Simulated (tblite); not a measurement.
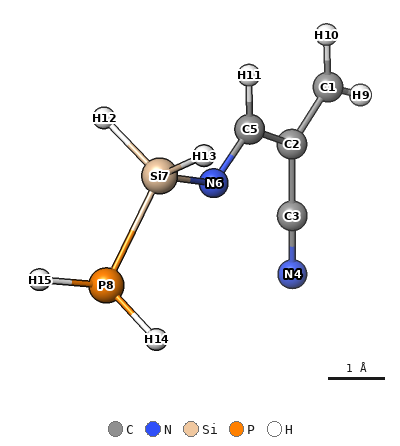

*The starting structure (ball-and-stick view, seen at a tilt; atoms are numbered from 1 in the order of the input).*

## Run report: C4H7N2PSi, geometry relaxation (part 1 of 4)

System: C4H7N2PSi.
Method: GFN2-xTB geometry optimisation, gas phase (tblite 0.8.0).

It belongs to a series of runs on one base structure; here: H on C replaced by CN.

### The input
```
{"job": {"kind": "relax", "xc": "GFN2-xTB", "basis": "xTB"}, "charge": 0, "multiplicity": 1}
C     -3.093300    -0.728500    -0.151000
C     -2.014000    -0.004000    -0.373300
C     -2.003400     1.238300    -1.068800
N     -2.020800     2.250900    -1.670900
C     -0.753900    -0.571900     0.183300
N      0.314900     0.097600    -0.016200
Si     1.912400    -0.422200     0.559600
P      3.352200     1.093200    -0.205500
H     -4.049200    -0.354500    -0.528700
H     -3.048200    -1.647500     0.385900
H     -0.750200    -1.512900     0.707900
H      2.171600    -1.752700    -0.044100
H      1.983700    -0.530500     2.042600
H      3.337800     2.307500     0.579200
H      4.656000     0.545100    -0.350200
```

The first line tells a small driver script what to run in tblite; the rest is the geometry in Å.

Run as:
```bash
OMP_NUM_THREADS=1 python <driver script> task.json out
```

### Log
```
step      E/eV     max force
  0    -601.51202    3.955
  1    -601.34660   13.075
  2    -601.84146    1.943
  3    -601.97766    1.661
  4    -602.18624    1.064
  5    -602.36981    0.715
  6    -602.39152    0.385
  7    -602.41240    0.275
  8    -602.42160    0.324
  9    -602.43406    0.335
 10    -602.44431    0.271
 11    -602.45138    0.175
 12    -602.45839    0.251
 13    -602.46511    0.238
 14    -602.47070    0.180
 15    -602.47379    0.142
 16    -602.47548    0.111
 17    -602.47659    0.075
 18    -602.47740    0.072
 19    -602.47803    0.068
 20    -602.47860    0.070
 21    -602.47923    0.065
 22    -602.47984    0.064
 23    -602.48034    0.055
 24    -602.48072    0.045
 25    -602.48113    0.055
 26    -602.48165    0.064
 27    -602.48217    0.063
 28    -602.48254    0.043
 29    -602.48278    0.039
 30    -602.48299    0.042
 31    -602.48324    0.050
 32    -602.48351    0.043
 33    -602.48375    0.038
 34    -602.48398    0.040
 35    -602.48422    0.056
 36    -602.48451    0.058
 37    -602.48486    0.055
 38    -602.48536    0.061
 39    -602.48616    0.077
 40    -602.48738    0.113
 41    -602.48887    0.114
 42    -602.49015    0.078
 43    -602.49089    0.077
 44    -602.49153    0.071
 45    -602.49271    0.102
 46    -602.49480    0.155
 47    -602.49777    0.191
 48    -602.50102    0.182
 49    -602.50505    0.156
 50    -602.50683    0.171
 51    -602.50859    0.256
 52    -602.51162    0.136
 53    -602.51485    0.083
 54    -602.51952    0.147
 55    -602.52263    0.207
 56    -602.52660    0.241
 57    -602.53311    0.279
 58    -602.53968    0.332
 59    -602.54262    0.402
 60    -602.54823    0.138
 61    -602.55207    0.148
 62    -602.55534    0.132
 63    -602.55689    0.122
 64    -602.55801    0.135
 65    -602.55913    0.113
 66    -602.56034    0.144
 67    -602.56190    0.118
 68    -602.56341    0.206
 69    -602.56522    0.099
 70    -602.56730    0.145
 71    -602.56932    0.123
 72    -602.57079    0.129
 73    -602.57220    0.103
 74    -602.57338    0.079
 75    -602.57440    0.079
 76    -602.57521    0.096
 77    -602.57607    0.111
 78    -602.57711    0.105
 79    -602.57828    0.094
 80    -602.57936    0.078
 81    -602.58039    0.093
 82    -602.58166    0.108
 83    -602.58362    0.111
 84    -602.58612    0.135
 85    -602.58811    0.195
 86    -602.58948    0.130
 87    -602.59095    0.083
 88    -602.59196    0.085
 89    -602.59332    0.076
 90    -602.59460    0.153
 91    -602.59578    0.127
 92    -602.59714    0.126
 93    -602.59956    0.146
 94    -602.60202    0.116
 95    -602.60404    0.134
 96    -602.60529    0.127
 97    -602.60672    0.091
 98    -602.60805    0.074
 99    -602.60929    0.081
100    -602.61039    0.088
101    -602.61137    0.110
102    -602.61267    0.076
103    -602.61389    0.064
104    -602.61476    0.144
105    -602.61528    0.096
106    -602.61583    0.059
107    -602.61654    0.056
108    -602.61717    0.055
109    -602.61795    0.090
110    -602.61870    0.078
111    -602.61947    0.086
112    -602.62020    0.105
113    -602.62083    0.066
114    -602.62130    0.060
115    -602.62157    0.051
116    -602.62180    0.060
117    -602.62213    0.102
118    -602.62265    0.108
119    -602.62331    0.116
120    -602.62410    0.087
121    -602.62491    0.075
122    -602.62575    0.062
123    -602.62628    0.040
124    -602.62662    0.069
125    -602.62671    0.035
126    -602.62679    0.032
127    -602.62698    0.034
128    -602.62718    0.046
129    -602.62752    0.040
130    -602.62782    0.038
131    -602.62803    0.040
132    -602.62817    0.041
133    -602.62831    0.026
134    -602.62848    0.031
135    -602.62870    0.048
136    -602.62899    0.061
137    -602.62940    0.091
138    -602.62990    0.088
139    -602.63041    0.086
140    -602.63076    0.048
141    -602.63094    0.031
142    -602.63103    0.039
143    -602.63110    0.040
144    -602.63119    0.027
145    -602.63131    0.028
146    -602.63144    0.035
147    -602.63154    0.041
148    -602.63162    0.057
149    -602.63173    0.047
150    -602.63192    0.055
151    -602.63215    0.028
152    -602.63234    0.022
153    -602.63243    0.024
154    -602.63248    0.019
155    -602.63253    0.018
156    -602.63258    0.012
157    -602.63262    0.009
```

### Trajectory as extended XYZ (Å, eV, eV/Å), 53 of the 158 frames kept, from step=0 to step=157
```
15
Properties=species:S:1:pos:R:3:forces:R:3 step=0 energy=-601.51202
C    -3.0933   -0.7285   -0.1510   -1.8060   0.4950  -0.5730
C    -2.0140   -0.0040   -0.3733    1.4980  -0.3530   0.5680
C    -2.0034    1.2383   -1.0688    0.0390   2.8590  -1.8130
N    -2.0208    2.2509   -1.6709    0.0330  -3.3790   2.0560
C    -0.7539   -0.5719    0.1833    1.2270   2.1730  -1.1440
N     0.3149    0.0976   -0.0162    0.2980  -0.9420   0.7780
Si    1.9124   -0.4222    0.5596   -0.0790   0.1600   0.1970
P     3.3522    1.0932   -0.2055   -0.5560   0.7330  -1.3600
H    -4.0492   -0.3545   -0.5287    0.1740  -0.4580   0.2760
H    -3.0482   -1.6475    0.3859   -0.1320  -0.2870   0.1190
H    -0.7502   -1.5129    0.7079   -0.4890  -0.2970   0.1430
H     2.1716   -1.7527   -0.0441    0.0830   0.3510   0.1330
H     1.9837   -0.5305    2.0426   -0.2120  -0.1020  -0.3070
H     3.3378    2.3075    0.5792    0.5920  -1.4250  -0.0990
H     4.6560    0.5451   -0.3502   -0.6690   0.4700   1.0250
15
Properties=species:S:1:pos:R:3:forces:R:3 step=3 energy=-601.97766
C    -3.1063   -0.7128   -0.1610   -0.8250  -0.2890   0.0420
C    -1.9978   -0.0139   -0.3615    0.7510   0.3110  -0.0350
C    -1.9984    1.2315   -1.0692    0.0610   0.6530  -0.4350
N    -2.0220    2.2262   -1.6543    0.0040  -1.1300   0.6920
C    -0.7379   -0.5396    0.1637    1.4910   0.7160  -0.1470
N     0.3624    0.0903    0.0042   -1.0440  -0.5140   0.2540
Si    1.9168   -0.4155    0.5664    0.6830   0.0670   0.1370
P     3.3274    1.1188   -0.2644   -0.4920   0.2640  -1.2210
H    -4.0615   -0.3637   -0.5261    0.0170  -0.1660   0.0920
H    -3.0567   -1.6486    0.3841   -0.1830   0.1780  -0.1480
H    -0.7709   -1.5074    0.7036   -0.3220   0.3580  -0.2270
H     2.1756   -1.7384   -0.0387    0.1330   0.2190   0.0960
H     1.9752   -0.5345    2.0323   -0.1140  -0.0730  -0.0520
H     3.3623    2.2511    0.5777    0.4440  -0.9550   0.1020
H     4.6273    0.5646   -0.3069   -0.6040   0.3610   0.8500
15
Properties=species:S:1:pos:R:3:forces:R:3 step=6 energy=-602.39152
C    -3.1133   -0.7026   -0.1651   -0.0190  -0.0630   0.0220
C    -1.9747   -0.0211   -0.3518    0.0390   0.0250  -0.0710
C    -1.9861    1.2023   -1.0591    0.0010   0.0290   0.0170
N    -2.0246    2.1913   -1.6299    0.0010   0.2590  -0.1550
C    -0.6870   -0.5114    0.1561   -0.3500  -0.1020   0.1140
N     0.4035    0.0912    0.0326   -0.0850   0.1720  -0.0340
Si    1.9798   -0.3934    0.5723    0.0260   0.2440  -0.2520
P     3.2677    1.1617   -0.4239    0.1490  -0.0300  -0.0160
H    -4.0835   -0.3780   -0.5225    0.3020   0.0420   0.0330
H    -3.0839   -1.6363    0.3705   -0.0790  -0.0820   0.0420
H    -0.8150   -1.4676    0.6775    0.1570  -0.1600   0.0920
H     2.1956   -1.7099   -0.0260    0.2390  -0.0880   0.0000
H     1.9595   -0.5440    2.0255    0.1100   0.0440   0.1110
H     3.4207    2.1108    0.5857   -0.1200  -0.2720  -0.0010
H     4.5369    0.6149   -0.1919   -0.3720  -0.0170   0.0960
15
Properties=species:S:1:pos:R:3:forces:R:3 step=9 energy=-602.43406
C    -3.1046   -0.7089   -0.1613   -0.0740  -0.0230  -0.0150
C    -1.9746   -0.0197   -0.3574    0.1030   0.0530   0.0590
C    -1.9845    1.2134   -1.0631   -0.0210   0.0470  -0.0400
N    -2.0243    2.2038   -1.6369    0.0160  -0.0850   0.0570
C    -0.6985   -0.5130    0.1677    0.0480  -0.0390   0.0020
N     0.3869    0.1033    0.0355    0.0450   0.0030   0.0500
Si    1.9820   -0.3699    0.5498   -0.2130  -0.1310   0.0510
P     3.2666    1.1688   -0.4528   -0.1440   0.0230  -0.0530
H    -4.0596   -0.3709   -0.5223   -0.0240   0.0630  -0.0540
H    -3.0967   -1.6442    0.3738    0.0250  -0.0110   0.0190
H    -0.8018   -1.4800    0.6846    0.0650   0.0310  -0.0040
H     2.2293   -1.7101   -0.0218    0.1360   0.1590   0.0670
H     1.9733   -0.5365    2.0263    0.1190   0.1310  -0.2840
H     3.4114    2.0611    0.5901   -0.1660   0.0240   0.1080
H     4.4907    0.6108   -0.1623    0.0850  -0.2450   0.0360
15
Properties=species:S:1:pos:R:3:forces:R:3 step=12 energy=-602.45839
C    -3.1003   -0.7127   -0.1609   -0.0520   0.0820  -0.0320
C    -1.9716   -0.0161   -0.3529   -0.0580  -0.0630   0.0710
C    -1.9852    1.2196   -1.0655    0.0370  -0.1480   0.1030
N    -2.0223    2.2096   -1.6394    0.0000  -0.0890   0.0500
C    -0.7027   -0.5177    0.1752    0.0350   0.0480  -0.0470
N     0.3740    0.1122    0.0415    0.0040   0.0160  -0.0140
Si    1.9601   -0.3674    0.5353    0.2130   0.0730  -0.1100
P     3.2546    1.1702   -0.4651    0.0700  -0.1010   0.1380
H    -4.0459   -0.3568   -0.5301   -0.0760  -0.0210  -0.0280
H    -3.1007   -1.6496    0.3781    0.0300   0.1140  -0.0610
H    -0.7817   -1.4880    0.6907   -0.0500   0.0710  -0.0620
H     2.2709   -1.6934   -0.0117    0.0530  -0.0110  -0.0210
H     2.0007   -0.5123    1.9939    0.0610   0.0950   0.0390
H     3.3771    2.0371    0.6064   -0.1230   0.0040   0.0160
H     4.4687    0.5732   -0.1455   -0.1420  -0.0710  -0.0420
15
Properties=species:S:1:pos:R:3:forces:R:3 step=15 energy=-602.47379
C    -3.1073   -0.7063   -0.1641   -0.0050   0.0190   0.0170
C    -1.9726   -0.0190   -0.3409   -0.0340  -0.0070  -0.0210
C    -1.9810    1.2087   -1.0556    0.0220   0.0390   0.0280
N    -2.0205    2.1969   -1.6316    0.0060  -0.0160   0.0010
C    -0.6999   -0.5155    0.1752   -0.0080   0.0180   0.0300
N     0.3729    0.1207    0.0444    0.0670  -0.0050  -0.0560
Si    1.9663   -0.3599    0.5159    0.0010  -0.0030   0.0240
P     3.2511    1.1647   -0.4641    0.0660   0.1190  -0.0410
H    -4.0493   -0.3495   -0.5403   -0.0600  -0.0150  -0.0180
H    -3.1010   -1.6396    0.3736   -0.0530  -0.0190   0.0010
H    -0.7754   -1.4840    0.6860   -0.0260  -0.0550  -0.0160
H     2.3082   -1.6818   -0.0075    0.0140  -0.1070  -0.0680
H     2.0289   -0.4809    1.9725    0.0360   0.0680   0.1110
H     3.3375    2.0183    0.6213   -0.0270  -0.0120  -0.0100
H     4.4378    0.5352   -0.1349    0.0010  -0.0250   0.0180
15
Properties=species:S:1:pos:R:3:forces:R:3 step=18 energy=-602.47740
C    -3.1116   -0.7035   -0.1634   -0.0190  -0.0130   0.0020
C    -1.9742   -0.0200   -0.3393    0.0150   0.0210   0.0210
C    -1.9782    1.2087   -1.0502   -0.0110   0.0210  -0.0020
N    -2.0194    2.1940   -1.6303    0.0140   0.0380  -0.0140
C    -0.6984   -0.5134    0.1772   -0.0010  -0.0310  -0.0110
N     0.3770    0.1196    0.0399   -0.0210  -0.0680   0.0010
Si    1.9718   -0.3597    0.5142    0.0150  -0.0440   0.0050
P     3.2562    1.1730   -0.4691   -0.0180  -0.0260  -0.0170
H    -4.0557   -0.3506   -0.5435    0.0130  -0.0090   0.0040
H    -3.1071   -1.6386    0.3721   -0.0490  -0.0100   0.0020
H    -0.7775   -1.4866    0.6822    0.0090  -0.0040  -0.0100
H     2.3156   -1.6884   -0.0129   -0.0160   0.0240   0.0040
H     2.0377   -0.4673    1.9789    0.0280   0.0600  -0.0270
H     3.3285    2.0136    0.6242    0.0070   0.0300   0.0260
H     4.4310    0.5271   -0.1302    0.0330   0.0120   0.0150
15
Properties=species:S:1:pos:R:3:forces:R:3 step=21 energy=-602.47923
C    -3.1144   -0.7030   -0.1627    0.0220   0.0140  -0.0050
C    -1.9760   -0.0179   -0.3357   -0.0250  -0.0030   0.0030
C    -1.9784    1.2131   -1.0475   -0.0080  -0.0170   0.0090
N    -2.0163    2.1970   -1.6310    0.0130  -0.0150   0.0250
C    -0.7001   -0.5177    0.1770   -0.0140  -0.0180  -0.0200
N     0.3778    0.1095    0.0367    0.0200  -0.0220   0.0110
Si    1.9740   -0.3649    0.5129    0.0100   0.0420  -0.0300
P     3.2583    1.1737   -0.4688    0.0000  -0.0340   0.0530
H    -4.0576   -0.3513   -0.5455    0.0060   0.0130   0.0010
H    -3.1172   -1.6396    0.3719   -0.0120   0.0160  -0.0100
H    -0.7768   -1.4914    0.6796   -0.0300  -0.0230   0.0000
H     2.3184   -1.6905   -0.0159   -0.0050  -0.0060   0.0150
H     2.0485   -0.4490    1.9782    0.0140   0.0290  -0.0270
H     3.3218    2.0175    0.6284    0.0230  -0.0370  -0.0400
H     4.4336    0.5226   -0.1277   -0.0160   0.0610   0.0150
15
Properties=species:S:1:pos:R:3:forces:R:3 step=24 energy=-602.48072
C    -3.1164   -0.7015   -0.1625   -0.0190   0.0040  -0.0010
C    -1.9778   -0.0166   -0.3322    0.0120  -0.0300  -0.0180
C    -1.9793    1.2141   -1.0439    0.0120  -0.0130   0.0100
N    -2.0118    2.1978   -1.6280    0.0060  -0.0120   0.0250
C    -0.7014   -0.5237    0.1745   -0.0030  -0.0140   0.0180
N     0.3800    0.0976    0.0357   -0.0270   0.0260  -0.0120
Si    1.9785   -0.3655    0.5092   -0.0330  -0.0090  -0.0020
P     3.2587    1.1717   -0.4682    0.0200   0.0250  -0.0240
H    -4.0586   -0.3503   -0.5466   -0.0090   0.0430  -0.0080
H    -3.1283   -1.6385    0.3702    0.0260   0.0010   0.0000
H    -0.7818   -1.4975    0.6763   -0.0340  -0.0280  -0.0040
H     2.3200   -1.6922   -0.0158    0.0130  -0.0210   0.0190
H     2.0591   -0.4297    1.9736    0.0080   0.0060  -0.0030
H     3.3218    2.0131    0.6276    0.0020   0.0040  -0.0080
H     4.4329    0.5291   -0.1201    0.0290   0.0180   0.0080
15
Properties=species:S:1:pos:R:3:forces:R:3 step=27 energy=-602.48217
C    -3.1210   -0.6991   -0.1629   -0.0300  -0.0110  -0.0080
C    -1.9787   -0.0213   -0.3320    0.0010  -0.0070  -0.0010
C    -1.9777    1.2116   -1.0383    0.0310  -0.0090  -0.0060
N    -2.0061    2.1966   -1.6200    0.0000   0.0180   0.0110
C    -0.7043   -0.5323    0.1744   -0.0150  -0.0100  -0.0080
N     0.3764    0.0903    0.0332   -0.0370  -0.0230   0.0200
Si    1.9774   -0.3661    0.5038    0.0190  -0.0140  -0.0070
P     3.2628    1.1726   -0.4706    0.0030  -0.0030  -0.0540
H    -4.0605   -0.3406   -0.5489    0.0050   0.0200   0.0120
H    -3.1340   -1.6368    0.3683   -0.0030  -0.0050  -0.0020
H    -0.7930   -1.5088    0.6726    0.0210   0.0090  -0.0100
H     2.3239   -1.6976   -0.0110    0.0020   0.0120   0.0300
H     2.0706   -0.4102    1.9680   -0.0110  -0.0090  -0.0010
H     3.3221    2.0101    0.6248   -0.0220   0.0510   0.0290
H     4.4377    0.5396   -0.1115    0.0360  -0.0200  -0.0060
15
Properties=species:S:1:pos:R:3:forces:R:3 step=30 energy=-602.48299
C    -3.1255   -0.6984   -0.1639    0.0110   0.0050  -0.0040
C    -1.9806   -0.0245   -0.3325   -0.0080   0.0010  -0.0060
C    -1.9736    1.2100   -1.0361    0.0070   0.0030  -0.0080
N    -2.0026    2.1974   -1.6138    0.0090   0.0050   0.0150
C    -0.7083   -0.5391    0.1736    0.0050  -0.0080  -0.0080
N     0.3722    0.0838    0.0337    0.0290  -0.0110   0.0180
Si    1.9770   -0.3672    0.5002    0.0150   0.0300   0.0010
P     3.2670    1.1727   -0.4730    0.0140   0.0110   0.0140
H    -4.0619   -0.3327   -0.5490   -0.0160   0.0020   0.0140
H    -3.1375   -1.6364    0.3669   -0.0280  -0.0010  -0.0100
H    -0.7965   -1.5156    0.6699    0.0130  -0.0120  -0.0020
H     2.3261   -1.7004   -0.0052    0.0050  -0.0020   0.0190
H     2.0760   -0.3997    1.9645   -0.0200  -0.0130  -0.0010
H     3.3182    2.0156    0.6245   -0.0180  -0.0110  -0.0360
H     4.4456    0.5425   -0.1098   -0.0180   0.0020  -0.0060
```

Cost: the GFN2-xTB geometry optimisation behind this (15 atoms in its input) needed 2.2 s on one thread of Arm Neoverse N1, with a peak memory of 0.18 GiB. The host was shared with other jobs.
